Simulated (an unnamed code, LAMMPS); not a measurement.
# An extra electron or hole in amorphous ZrO2 (84 atoms), part 5 of 5

Aim: add and remove one electron in amorphous ZrO2 (84 atoms), with atoms held and relaxed, and read trapping energy and localisation.

unnamed code; Kohn-Sham DFT, PBE, PAW (set soft_2), plane waves.

The cell: 28 Zr and 56 O. The quench rate of 50 K/ps is orders of magnitude faster than experiment. The starting topology of bonds comes from the classical model. The Brillouin zone is sampled at Γ only, in a cell whose shortest periodic width is 10 Å.

So far. Step 10 (An extra hole, atoms relaxed): The relaxation converged after 13 steps, 0.128 eV below its start, with a largest force component of 0.018 eV/Å. Step 10 (An extra hole, atoms relaxed): An extra hole, atoms relaxed: the energy stands 8.87 eV below that of the reference, with a moment of 1.00 μB.

## (11) An extra hole, levels at the relaxed geometry

A single point at the new geometry gives levels and spin density.

input.yaml reads:

```yaml
crystal:
  lattice:
    - [10.3283, 0.0, 0.0]
    - [0.0, 10.3283, 0.0]
    - [0.0, 0.0, 10.3283]
  atoms:
    - { symbol: Zr, position: [0.82638, 0.61933, 0.72602] }
    - { symbol: Zr, position: [0.80357, 0.29264, 0.74052] }
    - { symbol: Zr, position: [0.40012, 0.15242, 0.76868] }
    - { symbol: Zr, position: [0.22922, 0.71152, 0.90881] }
    - { symbol: Zr, position: [0.00847, 0.47913, 0.14318] }
    - { symbol: Zr, position: [0.4852, 0.15473, 0.14268] }
    [... 72 atom lines left out ...]
    - { symbol: O, position: [0.85574, 0.57061, 0.24424] }
    - { symbol: O, position: [0.7302, 0.3039, 0.26567] }
    - { symbol: O, position: [0.39258, 0.11345, 0.56302] }
    - { symbol: O, position: [0.74537, 0.29995, 0.54114] }
    - { symbol: O, position: [0.02394, 0.13045, 0.03737] }
    - { symbol: O, position: [0.50053, 0.34613, 0.11521] }
total_charge: 1
kpoints:
  mp_grid: { grid: [1, 1, 1] }
hamiltonian:
  xc: pbe
scf:
  occupations: { method: fermi_dirac, width: 0.01 }
  lower_state_search: "off"
output:
  forces: true
  stress: true
  populations: true
  dos:
    method: { smearing: { sigma: 0.08 } }
    de: 0.1
    projected: { site_lists: { O: [O], Zr: [Zr] } }
  eigenvalues: true
  write_density: true
  write_potential: true
  volumetric_format: npy
magnetization:
  spin_polarized: true
  initial_magnetization: 1
```

On the command line:

```console
> dft run input.yaml --threads 4 --pin off --max-ram 8192MiB --backend cpu --events-out ev --progress --plain --runs-dir out
```

Numbers of over 12 decimals in the logs are rounded to 6 here.

The program printed:

```text
[...]
Crystal: 84 atoms, lattice volume = 1101.759 Å³
Basis set: ecut = 420 eV, 21559 PW (Γ), exchange–correlation on 144×144×144 points (8 copies of the dense FFT grid, shifted against one another)
Bands: 420, of which v1, the nominal top of the filled ones, is band 336 counted from 1 (335 counted from 0)
Symmetry: 1 space group operations
[...]
k-points: 1
[...]
Starting moments: Σ|m| = 1 μB on 84 of 84 sites
[...]
SCF iter   1: F=—  HF=-149075.025765 eV  |F-HF|=—  |Δ(HF+E_count)|=         —  Δρ=3.05e-2 (↑2.75e-2 ↓3.05e-2)  dr2=4.09e1  dr2_m=5.01e-1  M=1.000 μB ∫|m|=1.078 μB  β_m=1.00  ethr=3.10e-3  ⟨swp⟩=4.0  Hψ=2988  notcnv=0  defer=52
[...]
SCF iter   2: F=—  HF=-149070.308986 eV  |F-HF|=—  |Δ(HF+E_count)|=         —  Δρ=1.97e-2 (↑1.96e-2 ↓1.97e-2)  dr2=1.81e1  dr2_m=7.34e-3  M=1.000 μB ∫|m|=1.116 μB  β_m=0.30  ethr=3.10e-3  ⟨swp⟩=2.5  Hψ=1420  notcnv=0  defer=152
[...]
SCF iter   8: F=—  HF=-149068.037681 eV  |F-HF|=—  |Δ(HF+E_count)|=   1.48e-2  Δρ=4.85e-4 (↑4.46e-4 ↓4.85e-4)  dr2=5.76e-3  dr2_m=7.12e-4  M=1.000 μB ∫|m|=1.147 μB  β_m=0.30  ethr=2.30e-6  ⟨swp⟩=2.0  Hψ=1239  notcnv=0  defer=148
[...]
SCF iter  10: F=—  HF=-149068.047396 eV  |F-HF|=—  |Δ(HF+E_count)|=   6.38e-3  Δρ=4.11e-4 (↑1.21e-4 ↓4.11e-4)  dr2=3.61e-3  dr2_m=2.95e-4  M=1.000 μB ∫|m|=1.158 μB  β_m=0.53  ethr=4.93e-7  ⟨swp⟩=2.5  Hψ=1163  notcnv=0  defer=148
[...]
SCF iter  17: F=-149068.049938 eV  HF=-149068.049938 eV  |F-HF|=5.01e-9  |Δ(HF+E_count)|=   2.44e-8  Δρ=9.85e-7 (↑7.59e-7 ↓9.85e-7)  dr2=3.47e-8  dr2_m=1.62e-9  M=1.000 μB ∫|m|=1.161 μB  β_m=0.67  ethr=1.49e-11  ⟨swp⟩=16.5  Hψ=6110  notcnv=0
SCF iter  18: F=-149068.049938 eV  HF=-149068.049938 eV  |F-HF|=2.91e-9  |Δ(HF+E_count)|=   1.68e-8  Δρ=3.26e-7 (↑3.25e-7 ↓3.26e-7)  dr2=5.81e-9  dr2_m=1.31e-10  M=1.000 μB ∫|m|=1.161 μB  ethr=5.17e-12  ⟨swp⟩=5.0  Hψ=4371  notcnv=0
SCF 1 converged in 18 iterations: F = -149068.049938 eV  dr2 = 5.81e-9
[...]
SCF converged after 18 iterations
Magnetization: 1.0000 μB (336.0000 up, 335.0000 down)
Absolute magnetization: 1.1626 μB (∫|ρ↑−ρ↓|, with the PAW one-centre terms)
[...]
Per-site moments (μB) at R_I (Å): [(5.412666768991135e-5, 0.836616), (0.000148591, 0.868013), (0.00215482, 0.841873), (-0.00528691, 0.827837), (-4.4053177764700644e-5, 0.846110), [...]
Free energy (F): -149068.049938 eV
[...]
Internal energy: -149068.049937 eV  (E = F + TS)
E sigma→0 (E₀):  -149068.049937 eV
Entropy (-TS):   -0.000001 eV (-0.000 meV/atom)
Fermi energy:    8.864547 eV
[...]
Σ components = -149068.049938   (vs F -149068.049938, Δ=0.00e0)
--- Forces (eV/Å), atoms counted from 1 ---
  atom   1  Zr    -0.00889102     0.00392629    -0.01288344
  atom   2  Zr     0.00174776    -0.01249710    -0.00209714
  atom   3  Zr    -0.00809524    -0.00135692     0.00064186
  atom   4  Zr     0.01366235     0.00556430    -0.00034933
[...]
atom  84  O      0.00323886     0.00037244    -0.00000353
  max |Σ_I F_I| component: 1.60e-5 eV/Å
--- Stress (GPa, compression-positive) ---
       -4.501507      -1.303384      -0.275257
       -1.303384      -2.269109      -0.645030
       -0.275257      -0.645030      -1.331463
  P = ⅓ Tr σ = -2.7007 GPa (-27.007 kbar)
--- Band table (eV) ---
[...]
--- Löwdin populations: 84 sites ---
  site symbol       q [e]    m [muB]
     0     Zr     10.5035    -0.0007
     1     Zr     10.5225     0.0002
     2     Zr     10.5547     0.0003
[...]
83      O      6.6743    -0.0001
  spilling = 0.004293 (of n_electrons = 671.000000)
```

Run time: 35 s. Hardware: 4 threads of Intel Xeon 6975P-C (Granite Rapids), shared host; peak memory 2.6 GiB.

An extra hole, levels at the relaxed geometry: the energy stands 8.87 eV below that of the reference, with a moment of 1.00 μB.

A closer look about O63, which holds the most spin: 13 atoms, nearest first, numbered in the order of the input, with positions taken from that point.

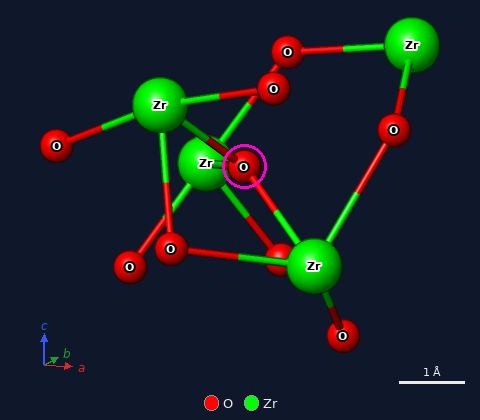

The atoms of the table, within 3.3 Å (arrows a, b, c point along x, y, z); some may hide others; the central atom is ringed.

```csv
atom,x,y,z,distance (Å),Löwdin charge (e),moment (μB)
O63,0.00,0.00,0.00,0.00,-0.55,0.47
Zr8,1.56,-0.88,-1.27,2.20,1.49,0.00
Zr4,-1.39,1.68,-0.39,2.21,1.47,-0.01
Zr24,-0.67,-1.71,1.24,2.21,1.45,0.00
O39,-0.27,-2.20,-0.90,2.39,-0.72,0.12
O45,2.42,0.24,0.73,2.54,-0.65,0.11
O53,-0.21,2.15,1.38,2.56,-0.69,0.09
O47,-2.11,0.43,-1.84,2.84,-0.66,0.05
O69,-2.55,-1.40,0.38,2.94,-0.66,0.01
O61,1.44,0.51,-2.64,3.06,-0.65,0.01
O84,1.41,-2.09,1.75,3.07,-0.67,0.00
O38,-0.47,2.48,-1.98,3.21,-0.67,0.00
Zr25,1.90,2.12,1.67,3.30,1.52,0.00
```

The distance from O63 to O45 changes most, from 2.68 Å in the neutral cell to 2.54 Å.

The levels nearest the highest filled one (over half full), pooled over k-points and spins:

```csv
level less the highest filled one (eV),occupation
-0.0512,1
-0.0353,1
-0.0024,1
0,1
0.270,0
3.73,0
3.73,0
3.82,0
```

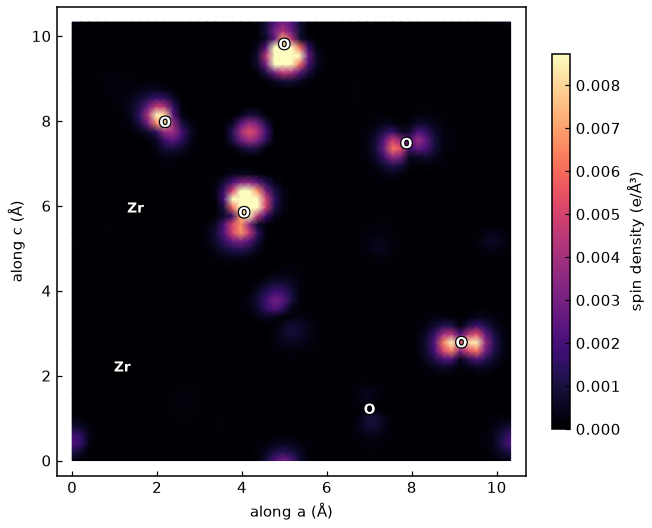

Spin density in the ac plane at fractional y = 0.095, with atoms of Zr and O within 0.2 Å of it.

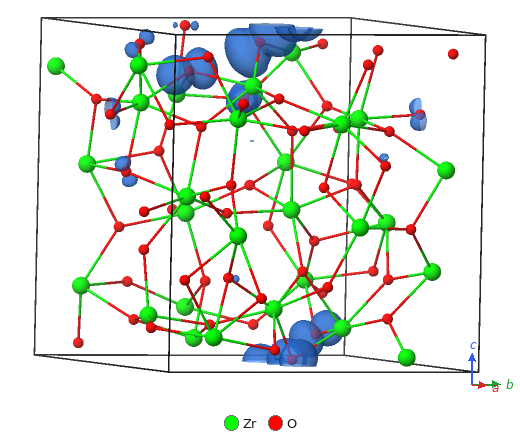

Surface of spin density = 0.016 e/Å³, which holds about 70 % of the integral of its size. Bonds to atoms that aren't drawn are left out.

## (12) Neutral at the geometry of the hole

The neutral cell at the new geometry gives the energy of that geometry without the charge.

Input and log are left out; they have the form of those shown for this kind of step.

Run time: 13 s. Hardware: 4 threads of Intel Xeon 6975P-C (Granite Rapids), shared host; peak memory 1.6 GiB.

Neutral at the geometry of the hole: the energy stands 0.506 eV above that of the reference.

## (13) Energies and spread of the extra charge

Energies are differences within one cell and functional; the shift is the gain plus the neutral cell's energy at the new geometry, that is how much cheaper the vertical process becomes there. The spread is the participation number of the site moments (1/Σw², over the spin inside atomic spheres), with the atom that holds the largest share and the spin that the spheres hold in all.

```csv
carrier,"charged less neutral, atoms held (eV)",gain on relaxing (eV),"neutral cell at that geometry, less the reference (eV)",shift of the vertical energy (eV),"spread, atoms held","spread, relaxed"
electron,12.445,0.355,0.627,0.982,20; Zr21 13 % of 0.42 μB,6; Zr21 33 % of 0.37 μB
hole,-8.739,0.128,0.506,0.634,26; O63 10 % of 1.00 μB,4; O63 47 % of 0.99 μB
```

## (14) Outcome

The extra electron gains 0.35 eV as the atoms relax, and its spin goes from about 20 to 6 atoms: the atoms trap it, with the largest share on Zr21. With the atoms held, the spheres hold only 0.42 of the 1.00 μB, so the spread is read from a small part of the spin. The extra hole gains 0.13 eV as the atoms relax, and its spin goes from about 26 to 4 atoms: the atoms trap it, with the largest share on O63. The O63–O45 distance goes from 2.68 to 2.54 Å. Adding the two vertical energies gives 3.71 eV, against a gap of 3.65 eV in the neutral cell. The zero of the potential cancels in this sum; the excess isn't taken apart here: charging of a small cell, filling of bands on a coarse mesh and the attraction to the background can all enter.

Caveats: Single energies of charged cells hang on the program's zero of potential. In the spin-polarised runs the search for a state of lower energy was switched off. No distortion was seeded, so a trapped state behind a barrier can't be found. Local and semilocal functionals favour spread-out charges, so trapping can be missed. The stress is far from hydrostatic: its diagonal is -5.0, -2.4, -1.6 GPa, compression counted positive. The pressure of -3.0 GPa says that the cell would shrink at this level of theory. Charged cells carry a uniform background, with no correction for images.

The DFT runs together took 9.6 min of wall time.

[Logs are printed without paths, hosts, clocks, repeated set-up lines and the standing remarks that a program may print on its own settings, such as how far it seeks lower states.]

[Hosts, paths, dates, database ids (printed as entryN), source tags and the programs' standing remarks are cut or masked in the printed files.]
